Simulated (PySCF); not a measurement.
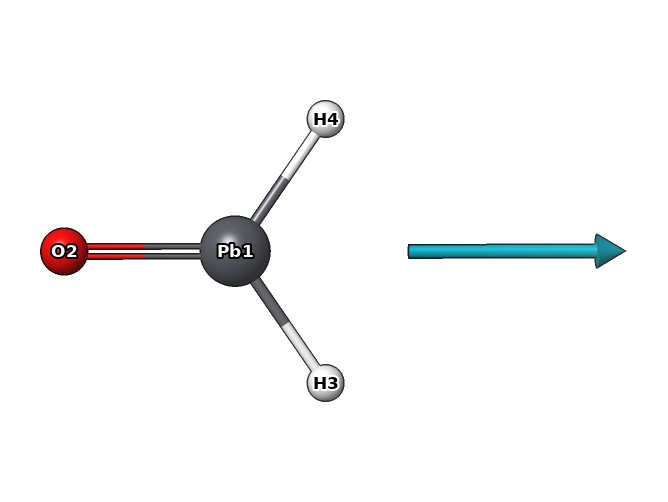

The arrow beside the molecule shows the direction of the dipole moment, from the negative to the positive end (its length means nothing). The computed structure is the end point of a PBE0/def2-TZVP with core potentials optimisation. Method: RKS-based PBE0, Pb def2-TZVP with ECP60, O def2-TZVP, H def2-TZVP; scalar-relativistic core potentials; density fitting (PySCF 2.14.0).

Q: Estimate the dipole moment.

A: 4.22 D; it points from the side of O2 to the side of H3, H4 (the outermost atoms at the two ends).

Time and hardware: the PySCF run behind this (4 atoms in its input) took 15 s on 4 threads (processor not recorded).
